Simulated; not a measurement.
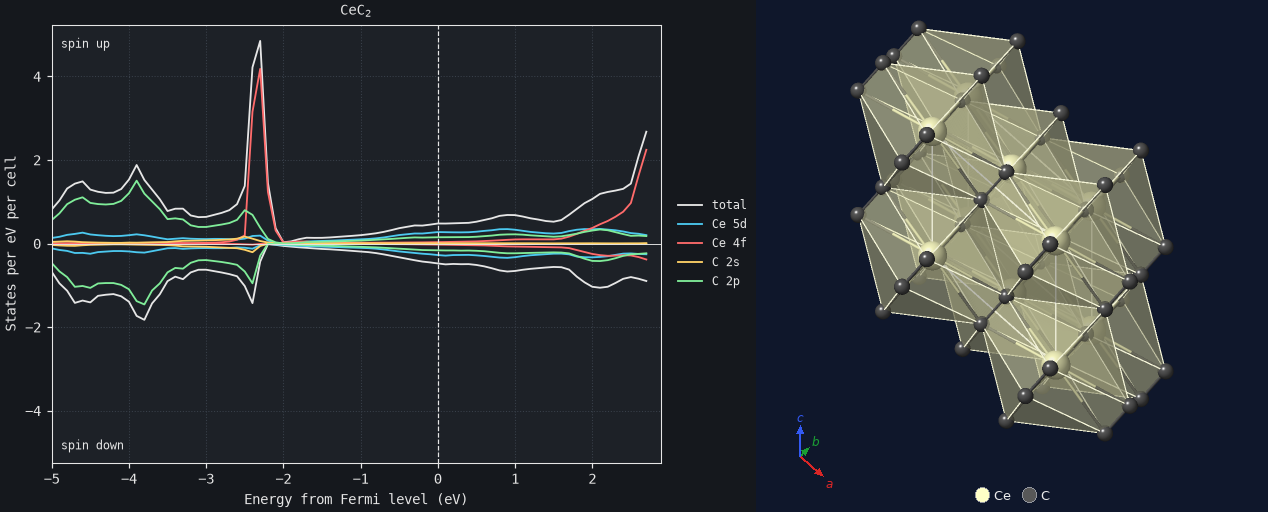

Density of states, beside the structure. Energies are counted from the Fermi level. The partial curves are projected on Löwdin-orthogonalised atomic shells. Spin-down states are drawn negative.

System: CeC2, space group C2/m, 3 atoms in the cell, CaC2 type; a = 4.24 Å, b = 4.24 Å, c = 4.26 Å, α = 125.81°, β = 125.81°, γ = 80.37°.

Method: DFT PBE+U by linear response, scalar-relativistic, plane waves, PAW, spin-polarised, 8×8×10 k mesh, 420 eV cutoff.

### Metal or insulator, and how many states lie at the Fermi level?

It is a metal. The density of states at the Fermi level is about 0.93 per eV and cell (mean within 0.25 eV), or 0.31 per atom.

### Which states dominate at the Fermi level?

By projected weight, the states within 0.3 eV of the Fermi level are Ce 5d (55 %) and C 2p (35 %).

### What do the unequal spin channels mean for the moment?

The two spin channels differ: the cell has a net moment of 1.0 μB, with spin up in the majority.

The run may have settled in a state above the lowest, so this need not be the ground state.

Timing: the run behind this (3 atoms in its input) needed 80 s of wall time on 4 threads of Arm Neoverse V2, with a peak memory of 1.5 GiB. Command: `dft run input.yaml --threads 4 --pin off --max-ram 6144MiB --backend cpu --events-out ev --progress --plain --runs-dir out`. The host was shared with other jobs. The program was a development build.
